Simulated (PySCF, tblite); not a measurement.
# K3N3H6: changes of charge

Aim: compute the changes of charge of K3N3H6.

Computed with tblite 0.8.0 and PySCF 2.14.0 and routines of our own; the level stands in each step. Atoms count from 0.

## 1. The starting structure

12 atoms, charge 0, multiplicity 1; geometry from: start built from the parent or by distance geometry.

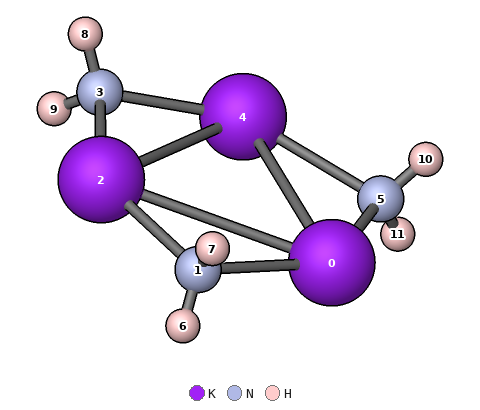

The starting geometry (potassium purple, nitrogen light blue, hydrogen pink); sticks join atoms by distance alone.

## 2. Optimising the geometry with GFN2-xTB

What the job is given:

```
{"job": {"kind": "relax", "xc": "GFN2-xTB", "basis": "xTB"}, "charge": 0, "multiplicity": 1}
K     -2.199900    -0.739800    -0.595000
N     -2.206700     0.706500     1.811800
K      0.363400     1.299200     1.997300
N      2.742900     0.896900     0.576900
K      1.856900    -0.509400    -1.436000
N     -0.562600    -1.572900    -2.441100
H     -2.879000     1.459400     1.771000
H     -2.574500     0.104400     2.565300
H      3.418600     0.420500     1.224400
H      3.184000     1.778200     0.418000
H     -0.443500    -2.583100    -2.552000
H     -0.697000    -1.261200    -3.392600
```

Command:

```sh
> OMP_NUM_THREADS=1 python redox_run.py task.json out
```

The driver reads the jobs from task.json and runs them one after another.

The program printed:

```text
step      E/eV     max force
  0    -335.78887    1.448
  1    -335.81894    0.230
  2    -335.81991    0.039
  3    -335.82001    0.035
  4    -335.82016    0.039
  5    -335.82027    0.030
  6    -335.82034    0.032
  7    -335.82044    0.034
  8    -335.82059    0.048
  9    -335.82072    0.046
 10    -335.82078    0.021
 11    -335.82079    0.008
```

The steps of the relaxation:

| step | energy from step 0 (eV) | largest force (eV/Å) |
| --- | --- | --- |
| 0 | 0.0000 | 1.4483 |
| 1 | -0.0301 | 0.2302 |
| 2 | -0.0310 | 0.0391 |
| 3 | -0.0311 | 0.0347 |
| 4 | -0.0313 | 0.0393 |
| 5 | -0.0314 | 0.0305 |
| 6 | -0.0315 | 0.0318 |
| 7 | -0.0316 | 0.0337 |
| 8 | -0.0317 | 0.0485 |
| 9 | -0.0319 | 0.0459 |
| 10 | -0.0319 | 0.0206 |
| 11 | -0.0319 | 0.0078 |

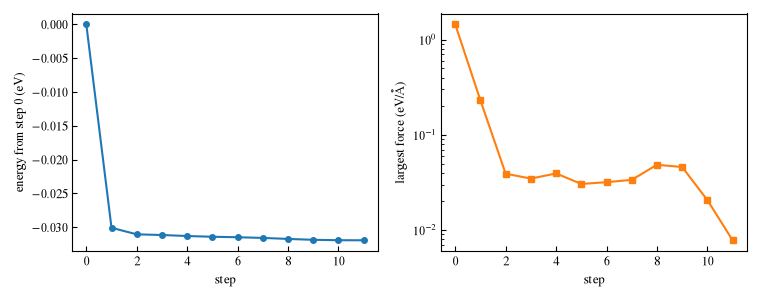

Energy and largest force along the relaxation.

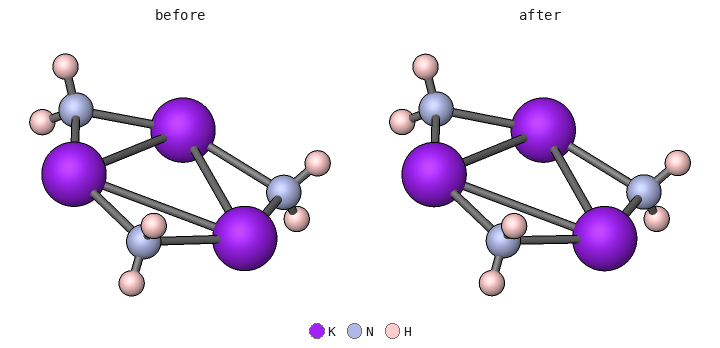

The geometry before (left) and after (right).

Close pairs (by a distance rule), those that changed most:

| bond | before (Å) | after (Å) | change (Å) |
| --- | --- | --- | --- |
| N3–H8 | 1.050 | 1.021 | -0.029 |
| N1–K2 | 2.644 | 2.618 | -0.026 |
| N3–H9 | 0.998 | 1.021 | +0.023 |
| K2–K4 | 4.158 | 4.172 | +0.014 |
| N3–K4 | 2.610 | 2.623 | +0.013 |
| K0–N5 | 2.604 | 2.617 | +0.013 |
| K2–N3 | 2.800 | 2.812 | +0.012 |
| N1–H7 | 1.032 | 1.021 | -0.011 |

The next job starts from the end point, and lists it.

## 3. Infrared spectrum with GFN2-xTB

What the job is given:

```
{"job": {"kind": "ir", "xc": "GFN2-xTB", "basis": "xTB"}, "charge": 0, "multiplicity": 1}
K     -2.210011    -0.735528    -0.586562
N     -2.192227     0.703294     1.825382
K      0.349987     1.303143     1.998292
N      2.748586     0.881431     0.591718
K      1.854789    -0.510339    -1.444641
N     -0.562053    -1.577724    -2.436870
H     -2.877383     1.457641     1.766003
H     -2.581528     0.105486     2.555804
H      3.416203     0.428104     1.217094
H      3.189641     1.784435     0.412272
H     -0.440651    -2.584583    -2.553628
H     -0.692957    -1.256741    -3.396936
```

The program printed:

```text
mode    cm-1     km/mol
  1      34.3      0.06
  2      35.1      0.06
  3      37.6      5.30
  4      37.9      5.34
  5      51.1      0.01
  6      56.8     17.35
  7      77.2      0.01
  8      88.8     11.77
  9      89.7     11.71
 10     143.5      0.13
 11     158.9     65.11
 12     159.8     65.26
 13     246.1      0.48
 14     247.2      0.12
 15     267.6    406.93
 16     381.6      3.81
 17     382.7      0.24
 18     383.1     15.32
 19     421.8      0.09
 20     444.0     38.51
 21     445.1     38.78
 22    1628.8      3.46
 23    1629.4      4.19
 24    1633.0      0.04
 25    3287.3    372.52
 26    3289.0      2.90
 27    3290.6     35.08
 28    3325.0    739.00
 29    3326.1    735.94
 30    3344.8      1.32
ZPE 173.123  H(298)-E 216.036  G(298)-E 64.762 kJ/mol  S 507.37 J/(mol K)
```

Which atoms move in the most intense modes:

| cm⁻¹ | km/mol | atoms |
| --- | --- | --- |
| 159 | 65.1 | N3 35 %, K4 21 %, K2 13 %, N5 11 % |
| 160 | 65.3 | N5 29 %, N1 28 %, K0 22 %, K2 11 % |
| 268 | 406.9 | H11 13 %, H10 13 %, H9 13 %, H8 13 % |
| 444 | 38.5 | H6 29 %, H7 27 %, H11 17 %, H10 17 % |
| 445 | 38.8 | H9 30 %, H8 29 %, H11 15 %, H10 14 % |
| 3287 | 372.5 | H7 26 %, H6 22 %, H8 18 %, H9 17 % |
| 3325 | 739.0 | H6 28 %, H7 23 %, H9 23 %, H8 21 % |
| 3326 | 735.9 | H11 31 %, H10 28 %, H9 11 %, H8 10 % |

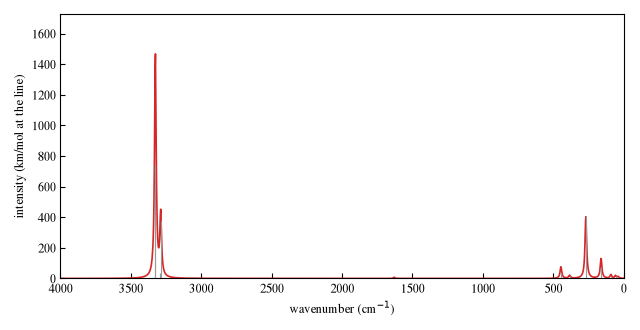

The infrared spectrum from these modes, unscaled. Lines are broadened to a width of 14 cm⁻¹ (Lorentzian).

## 4. Geometry optimisation at PBE-D3(BJ)/def2-SVP

The job, as its differences from that of step 3:

```diff
@@ -1,2 +1,2 @@
-{"job": {"kind": "ir", "xc": "GFN2-xTB", "basis": "xTB"}, "charge": 0, "multiplicity": 1}
+{"job": {"xc": "PBE", "basis": "def2-SVP", "d3": "d3bj", "grid": 1, "kind": "geom"}, "charge": 0, "multiplicity": 1}
 K     -2.210011    -0.735528    -0.586562
```

The program printed:

```text
step   0  E = -1966.48144460  max force = 0.021400
step   1  E = -1966.48622178  max force = 0.002642
step   2  E = -1966.48567740  max force = 0.005677
step   3  E = -1966.48692692  max force = 0.003360
step   4  E = -1966.48739524  max force = 0.002997
step   5  E = -1966.48695409  max force = 0.004485
step   6  E = -1966.48753974  max force = 0.000925
step   7  E = -1966.48744030  max force = 0.002109
step   8  E = -1966.48755897  max force = 0.001141
step   9  E = -1966.48758121  max force = 0.001161
step  10  E = -1966.48761697  max force = 0.000175
step  11  E = -1966.48759228  max force = 0.000813
step  12  E = -1966.48761125  max force = 0.000538
step  13  E = -1966.48761772  max force = 0.000217
optimisation converged
```

Wall time 3.4 min (1 thread of Arm Neoverse N1, shared host); peak memory 0.5 GiB.

The steps of the relaxation: (the energy doesn't fall at every step)

| step | energy from step 0 (eV) | largest force component (eV/Å) |
| --- | --- | --- |
| 0 | 0.0000 | 1.1004 |
| 1 | -0.1300 | 0.1359 |
| 2 | -0.1152 | 0.2919 |
| 3 | -0.1492 | 0.1728 |
| 4 | -0.1619 | 0.1541 |
| 5 | -0.1499 | 0.2306 |
| 6 | -0.1659 | 0.0476 |
| 7 | -0.1632 | 0.1084 |
| 8 | -0.1664 | 0.0587 |
| 9 | -0.1670 | 0.0597 |
| 10 | -0.1680 | 0.0090 |
| 11 | -0.1673 | 0.0418 |
| 12 | -0.1678 | 0.0277 |
| 13 | -0.1680 | 0.0112 |

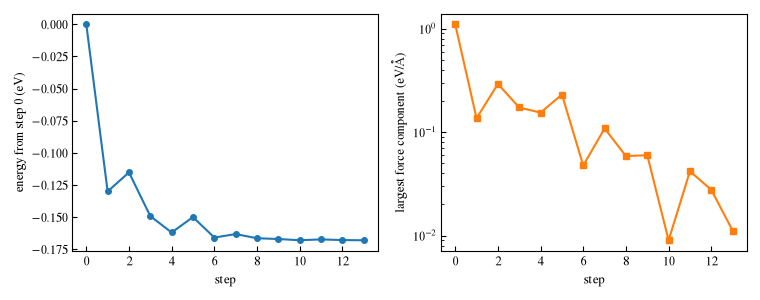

Energy and force, step by step.

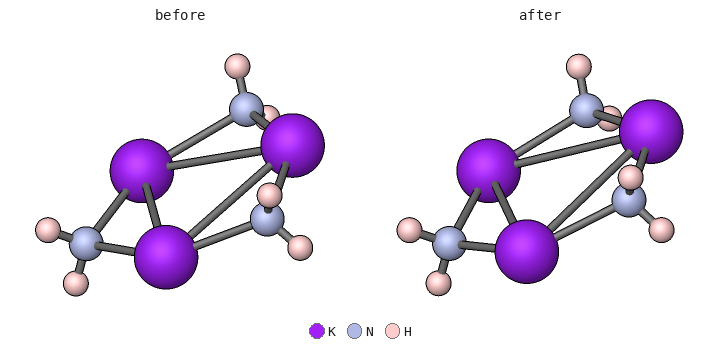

Before and after, at one scale.

Distances of close pairs at the start and the end, largest changes first:

| bond | before (Å) | after (Å) | change (Å) |
| --- | --- | --- | --- |
| K2–K4 | 4.172 | 4.389 | +0.217 |
| K0–K4 | 4.160 | 4.375 | +0.214 |
| K0–K2 | 4.170 | 4.349 | +0.179 |
| K4–N5 | 2.822 | 2.666 | -0.156 |
| K2–N3 | 2.812 | 2.666 | -0.146 |
| K0–N1 | 2.809 | 2.665 | -0.144 |
| K0–N5 | 2.617 | 2.673 | +0.056 |
| N1–K2 | 2.618 | 2.669 | +0.051 |

The final coordinates are the input of the step that follows.

| at the end point | value |
| --- | --- |
| rotational constants (GHz, main isotopes) | 0.886, 0.869, 0.442 |
| dipole moment (D) | 0.11 |

## 5. Single point (K₃N₃H₆): PBE0-D3(BJ)/ma-def2-SVP

Geometry: PBE-D3(BJ)/def2-SVP.

What the job is given:

```
{"job": {"kind": "sp", "xc": "PBE0", "basis": "ma-def2-SVP", "d3": "d3bj", "grid": 2}, "charge": 0, "multiplicity": 1}
K     -2.219589    -0.876802    -0.768231
N     -2.308469     0.520173     1.499116
K      0.147910     1.368011     2.107382
N      2.458646     0.985772     0.833019
K      2.091847    -0.456423    -1.379330
N     -0.159698    -1.501719    -2.352282
H     -2.988817     1.304166     1.461483
H     -2.709270    -0.039286     2.277587
H      3.167189     0.543770     1.451374
H      2.931388     1.886816     0.622631
H     -0.082993    -2.529801    -2.480719
H     -0.335767    -1.203106    -3.331601
```

The program printed:

```text
coarse grid: 14144 points
cycle   1  E = -1966.3686968028  dE = -3.061e-01  |g| = 1.093e+00  |ddm| = 3.022e+00
cycle   2  E = -1963.8171788454  dE =  2.552e+00  |g| = 2.764e+00  |ddm| = 6.873e+00
cycle   3  E = -1966.6588433792  dE = -2.842e+00  |g| = 2.389e-01  |ddm| = 6.306e+00
cycle   4  E = -1966.6775067889  dE = -1.866e-02  |g| = 3.108e-02  |ddm| = 3.765e-01
cycle   5  E = -1966.6777526237  dE = -2.458e-04  |g| = 6.980e-03  |ddm| = 1.731e-01
cycle   6  E = -1966.6777591557  dE = -6.532e-06  |g| = 4.984e-03  |ddm| = 1.740e-02
cycle   7  E = -1966.6777645575  dE = -5.402e-06  |g| = 1.475e-03  |ddm| = 6.196e-03
final grid: 103248 points
cycle   8  E = -1966.6636760472  dE = -2.941e-05  |g| = 8.217e-03  |ddm| = 2.219e-02
cycle   9  E = -1966.6636407382  dE =  3.531e-05  |g| = 1.479e-02  |ddm| = 2.696e-02
cycle  10  E = -1966.6636922666  dE = -5.153e-05  |g| = 1.217e-04  |ddm| = 1.717e-02
cycle  11  E = -1966.6636922722  dE = -5.573e-09  |g| = 5.358e-05  |ddm| = 5.682e-04
converged SCF energy = -1966.6636922722
```

Wall time 11 s (1 thread of Arm Neoverse N1, shared host); peak memory 0.6 GiB.

## 6. Single point (K3N3H6+ (doublet)): PBE0-D3(BJ)/ma-def2-SVP

Geometry: PBE-D3(BJ)/def2-SVP, that of another charge or spin state.

The job, as its differences from that of step 5:

```diff
@@ -1,2 +1,2 @@
-{"job": {"kind": "sp", "xc": "PBE0", "basis": "ma-def2-SVP", "d3": "d3bj", "grid": 2}, "charge": 0, "multiplicity": 1}
+{"job": {"kind": "sp", "xc": "PBE0", "basis": "ma-def2-SVP", "d3": "d3bj", "grid": 2}, "charge": 1, "multiplicity": 2}
 K     -2.219589    -0.876802    -0.768231
```

The program printed:

```text
final grid: 103248 points
cycle   1  E = -1966.4559078713  dE =  1.833e-08  |g| = 1.713e-04  |ddm| = 2.504e-04
cycle   2  E = -1966.4559073404  dE =  5.309e-07  |g| = 9.290e-04  |ddm| = 1.370e-03
cycle   3  E = -1966.4559078904  dE = -5.500e-07  |g| = 1.004e-05  |ddm| = 1.141e-03
cycle   4  E = -1966.4559078904  dE = -2.092e-11  |g| = 7.997e-06  |ddm| = 1.010e-05
converged SCF energy = -1966.4559078904
```

Wall time 1.7 min (1 thread of Arm Neoverse N1, shared host); peak memory 0.65 GiB.

## 7. Relaxing the molecule with GFN2-xTB

This step treats K₃N₃H₆+ (doublet).

What the job is given:

```
{"job": {"kind": "relax", "xc": "GFN2-xTB", "basis": "xTB"}, "charge": 1, "multiplicity": 2}
K     -2.203300    -0.882900    -0.773500
N     -2.319200     0.528800     1.476100
K      0.165400     1.360400     2.110600
N      2.456200     1.000400     0.812400
K      2.088600    -0.460300    -1.368000
N     -0.170700    -1.503400    -2.361100
H     -2.988400     1.310000     1.450500
H     -2.697800    -0.030300     2.282600
H      3.176200     0.536900     1.450100
H      2.922000     1.884100     0.627900
H     -0.089900    -2.533800    -2.487600
H     -0.344200    -1.209800    -3.331700
```

The program printed:

```text
step      E/eV     max force
  0    -325.89971    1.784
  1    -325.98975    0.254
  2    -325.99122    0.092
  3    -325.99198    0.086
  4    -325.99276    0.035
  5    -325.99284    0.030
  6    -325.99296    0.031
  7    -325.99318    0.064
  8    -325.99354    0.089
  9    -325.99387    0.073
 10    -325.99402    0.028
 11    -325.99404    0.012
 12    -325.99406    0.012
 13    -325.99409    0.025
 14    -325.99415    0.036
 15    -325.99424    0.040
 16    -325.99431    0.023
 17    -325.99433    0.009
```

Step by step:

| step | energy from step 0 (eV) | largest force (eV/Å) |
| --- | --- | --- |
| 0 | 0.0000 | 1.7843 |
| 1 | -0.0900 | 0.2537 |
| 2 | -0.0915 | 0.0921 |
| 3 | -0.0923 | 0.0862 |
| 4 | -0.0930 | 0.0355 |
| 5 | -0.0931 | 0.0301 |
| 6 | -0.0932 | 0.0311 |
| 7 | -0.0935 | 0.0640 |
| 8 | -0.0938 | 0.0895 |
| 9 | -0.0942 | 0.0731 |
| 10 | -0.0943 | 0.0275 |
| 11 | -0.0943 | 0.0124 |
| 12 | -0.0943 | 0.0115 |
| 13 | -0.0944 | 0.0249 |
| 14 | -0.0944 | 0.0365 |
| 15 | -0.0945 | 0.0397 |
| 16 | -0.0946 | 0.0232 |
| 17 | -0.0946 | 0.0088 |

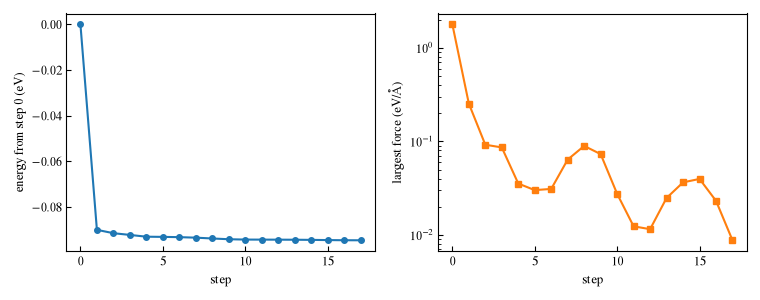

Energy and largest force along the relaxation.

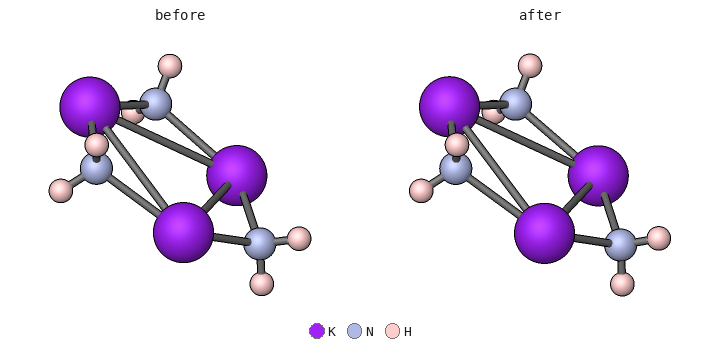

The geometry before (left) and after (right).

Distances of close pairs at the start and the end, largest changes first:

| bond | before (Å) | after (Å) | change (Å) |
| --- | --- | --- | --- |
| N3–H8 | 1.068 | 1.016 | -0.051 |
| N3–K4 | 2.650 | 2.698 | +0.048 |
| K2–K4 | 4.372 | 4.420 | +0.048 |
| K0–N5 | 2.653 | 2.694 | +0.042 |
| K0–K4 | 4.353 | 4.393 | +0.039 |
| K2–N3 | 2.658 | 2.695 | +0.037 |
| N1–H7 | 1.052 | 1.016 | -0.035 |
| K0–N1 | 2.658 | 2.689 | +0.030 |

The final coordinates are the input of the step that follows.

## 8. Infrared spectrum with GFN2-xTB

What the job is given:

```
{"job": {"kind": "ir", "xc": "GFN2-xTB", "basis": "xTB"}, "charge": 1, "multiplicity": 2}
K     -2.234262    -0.881653    -0.775417
N     -2.325308     0.524086     1.514570
K      0.149895     1.379870     2.122478
N      2.489415     0.996833     0.841425
K      2.094961    -0.465686    -1.391346
N     -0.168568    -1.523142    -2.381980
H     -2.972645     1.304130     1.440357
H     -2.712751    -0.030448     2.273192
H      3.170962     0.547019     1.446486
H      2.928423     1.885409     0.616521
H     -0.087662    -2.530997    -2.485523
H     -0.337687    -1.205224    -3.332386
```

The program printed:

```text
mode    cm-1     km/mol
  1      19.2      0.01
  2      20.3      0.03
  3      26.6      5.15
  4      27.6      5.25
  5      33.1      7.19
  6      59.2      0.01
  7     107.8     11.78
  8     107.8      9.56
  9     116.7      0.10
 10     123.6      0.00
 11     128.4     29.28
 12     129.4     29.75
 13     261.5      1.14
 14     264.6      1.85
 15     287.1    421.44
 16     324.9      0.17
 17     327.3      0.01
 18     337.6      0.17
 19     431.3    211.40
 20     433.1    222.61
 21     480.3      0.04
 22    1563.1      9.09
 23    1563.8     10.76
 24    1566.3      0.59
 25    3375.9    141.03
 26    3377.4      1.74
 27    3377.9      2.85
 28    3395.9    106.36
 29    3396.6     97.10
 30    3407.1      0.13
ZPE 173.886  H(298)-E 217.364  G(298)-E 62.813 kJ/mol  S 518.37 J/(mol K)
```

The strongest bands and the atoms that carry them (share of the mass-weighted mode):

| cm⁻¹ | km/mol | atoms |
| --- | --- | --- |
| 128 | 29.3 | K4 27 %, N5 26 %, N3 17 % |
| 129 | 29.8 | N1 31 %, K2 22 %, K0 19 %, N3 11 % |
| 287 | 421.4 | H6 16 %, H7 16 %, H11 12 %, H10 12 % |
| 431 | 211.4 | H7 27 %, H6 26 %, H8 19 %, H9 19 % |
| 433 | 222.6 | H10 29 %, H11 29 %, H8 12 %, H9 12 % |
| 3376 | 141.0 | H7 23 %, H6 21 %, H10 15 %, H11 15 % |
| 3396 | 106.4 | H6 35 %, H7 33 % |
| 3397 | 97.1 | H11 25 %, H10 25 %, H9 23 %, H8 22 % |

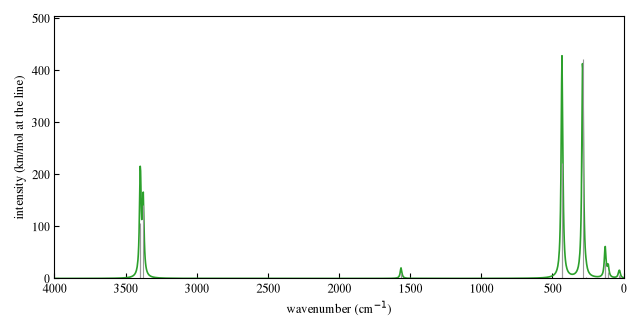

The infrared spectrum from these modes, unscaled. Lines are broadened to a width of 14 cm⁻¹ (Lorentzian).

## 9. Relaxing the molecule at PBE-D3(BJ)/def2-SVP

This step treats K₃N₃H₆+ (doublet).

The job, as its differences from that of step 8:

```diff
@@ -1,2 +1,2 @@
-{"job": {"kind": "ir", "xc": "GFN2-xTB", "basis": "xTB"}, "charge": 1, "multiplicity": 2}
+{"job": {"xc": "PBE", "basis": "def2-SVP", "d3": "d3bj", "grid": 1, "kind": "geom"}, "charge": 1, "multiplicity": 2}
 K     -2.234262    -0.881653    -0.775417
```

The program printed:

```text
step   0  E = -1966.30124866  max force = 0.023820
step   1  E = -1966.30402547  max force = 0.001666
step   2  E = -1966.30312560  max force = 0.003354
step   3  E = -1966.30441267  max force = 0.000778
step   4  E = -1966.30393848  max force = 0.002993
step   5  E = -1966.30432326  max force = 0.001693
step   6  E = -1966.30447061  max force = 0.000212
step   7  E = -1966.30446472  max force = 0.000538
step   8  E = -1966.30447497  max force = 0.000393
optimisation converged
```

Wall time 4.1 min (1 thread of Arm Neoverse N1, shared host); peak memory 0.51 GiB.

The steps of the relaxation: (the energy doesn't fall at every step)

| step | energy from step 0 (eV) | largest force component (eV/Å) |
| --- | --- | --- |
| 0 | 0.0000 | 1.2249 |
| 1 | -0.0756 | 0.0857 |
| 2 | -0.0511 | 0.1725 |
| 3 | -0.0861 | 0.0400 |
| 4 | -0.0732 | 0.1539 |
| 5 | -0.0837 | 0.0871 |
| 6 | -0.0877 | 0.0109 |
| 7 | -0.0875 | 0.0277 |
| 8 | -0.0878 | 0.0202 |

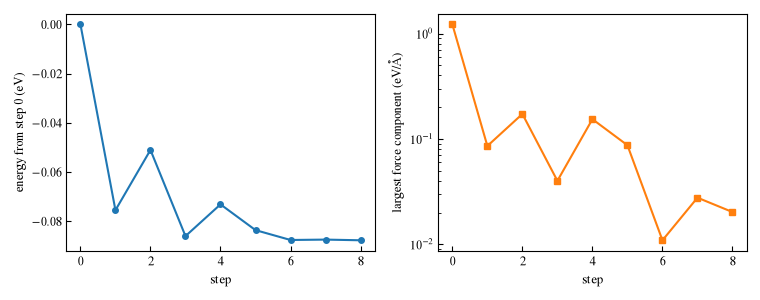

Energy and largest force along the relaxation.

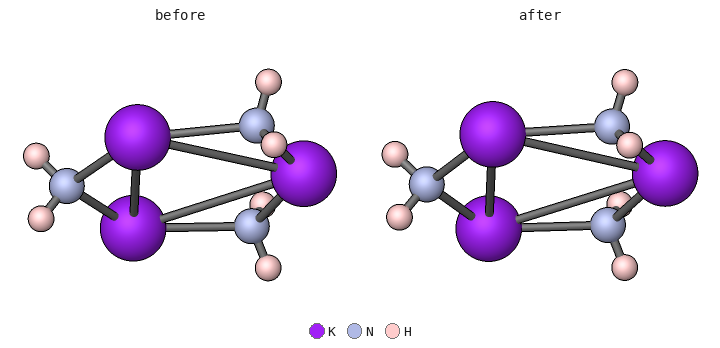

The geometry before (left) and after (right).

Close pairs (by a distance rule), those that changed most:

| bond | before (Å) | after (Å) | change (Å) |
| --- | --- | --- | --- |
| K0–K2 | 4.381 | 4.529 | +0.148 |
| K0–K4 | 4.393 | 4.534 | +0.142 |
| K2–K4 | 4.420 | 4.534 | +0.114 |
| N5–H10 | 1.016 | 1.039 | +0.023 |
| N3–H9 | 1.016 | 1.039 | +0.023 |
| N1–H7 | 1.016 | 1.039 | +0.023 |
| N3–H8 | 1.016 | 1.039 | +0.023 |
| N5–H11 | 1.016 | 1.039 | +0.023 |

The next job starts from the end point, and lists it.

| at the end point | value |
| --- | --- |
| point group (found at 0.08 Å tolerance) | D3h |
| rotational constants (GHz, main isotopes) | 0.847, 0.845, 0.426 |
| ⟨S²⟩ | 0.756 |

(Part 1 of 2 ends here.)
